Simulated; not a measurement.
**H₇NOSi₂···H₂: density, localisation and related maps**

Input file:

```
crystal:
  periodic: [false, false, false]
  atoms:
    - {symbol: Si, position_ang: [-1.168585, 0.734027, 0.194612]}
    - {symbol: H, position_ang: [0.532520, -1.887957, 2.420056]}
    - {symbol: H, position_ang: [-1.769409, 1.742562, -0.712696]}
    - {symbol: H, position_ang: [-2.169088, 0.069682, 1.058593]}
    - {symbol: N, position_ang: [-0.059256, 1.570663, 1.179133]}
    - {symbol: H, position_ang: [0.403220, -1.783462, 1.691955]}
    - {symbol: O, position_ang: [-0.531674, -0.468255, -0.727150]}
    - {symbol: Si, position_ang: [0.700749, -0.794236, -1.748620]}
    - {symbol: H, position_ang: [0.464924, 2.360147, 0.842661]}
    - {symbol: H, position_ang: [0.356584, 1.160074, 1.997954]}
    - {symbol: H, position_ang: [1.888055, -1.263456, -0.986707]}
    - {symbol: H, position_ang: [1.080884, 0.419606, -2.522336]}
    - {symbol: H, position_ang: [0.270878, -1.859296, -2.687456]}
basis:
  gaussian: {orbitals: def2-TZVPP}
hamiltonian: {xc: pbe0, dispersion: d4}
output: {orbitals: {seedname: orbitals}}
```

Run with:

```sh
dft run in.yaml --threads 8 --pin off --events-out ev --progress --plain --max-ram 19148MiB
```

The product side of a reaction path; geometry: PBE0-D4/def2-TZVP.

All numbers below come from an electronic-structure code, RKS PBE0-D4/def2-TZVPP.

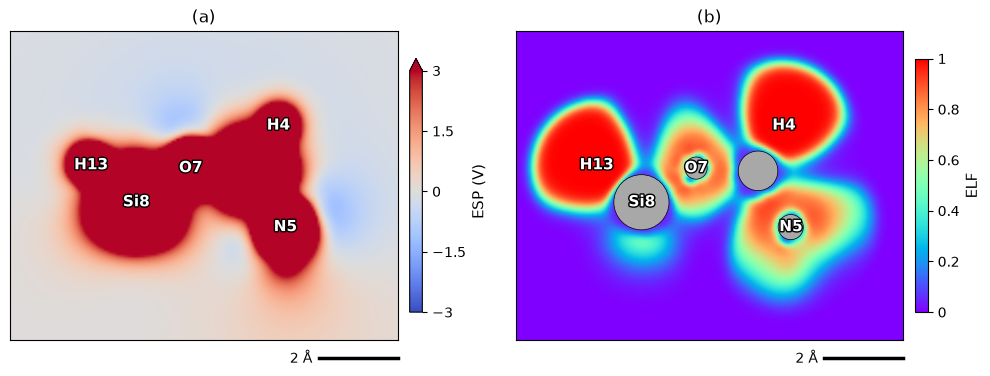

Figure 1. (a) molecular electrostatic potential; (b) electron localisation function on the plane of atoms O7, Si8 and H13. Grey discs cover the atomic cores in the ELF map.

### Read the bonding off the picture.

The section cuts through H, N, O and Si sites. Si–O (1.63 Å): the ELF peaks at about 0.85 between the atoms, as expected for a shared but strongly polarised pair. Si–H (1.48 Å): the ELF climbs to about 1 towards the hydrogen, as it does in any bond to H. The ELF also peaks beside N5 and O7, away from the bonds: lone-pair regions. Outside the dense part of the complex the potential is most negative (−1.1 V) near N5.

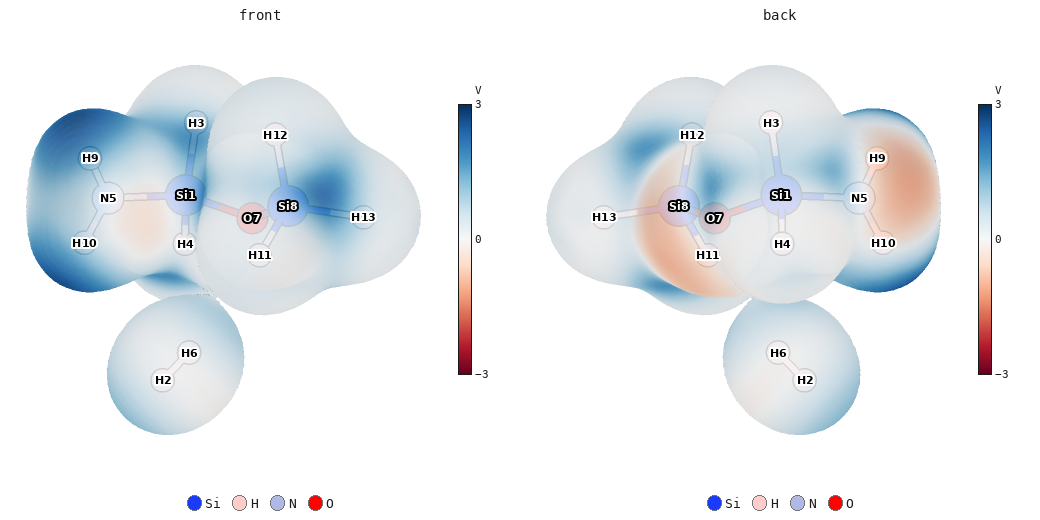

Figure 2. The molecular electrostatic potential painted on the density surface at 0.004 e/bohr³, seen from the front and from behind; red is negative and blue positive.

### Which sites attract a positive test charge, and which a negative one?

A positive charge is drawn to the negative regions and a negative charge to the positive ones. The most negative region (about −1.1 V, or −25 kcal/mol for a unit charge) lies over N5, the most positive (about +2.6 V, or +60 kcal/mol for a unit charge) over H9 and H10. N5 is a likely acceptor of a hydrogen bond.

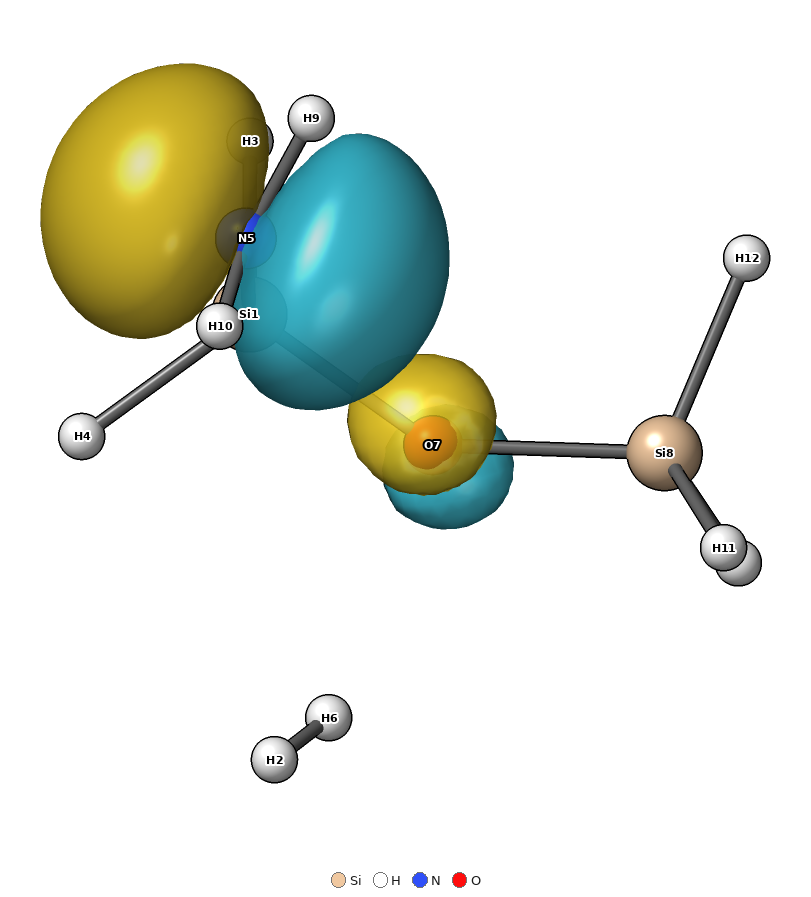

Figure 3. The HOMO at ±0.15 Å⁻³ᐟ² (yellow and cyan are the two phases), seen at a tilt.

### What is the character of this orbital?

By Hirshfeld shares it lies mainly on N5 (about 65 %) and O7 (about 5 %); largely a lone pair of N5. Its energy is −7.81 eV.

Run time: the PBE0-D4/def2-TZVPP run behind this (13 atoms in its input) took 2.8 s of wall time on 8 threads of Intel Xeon Platinum 8259CL. The host was shared, so the time is rough. The program was a development build.
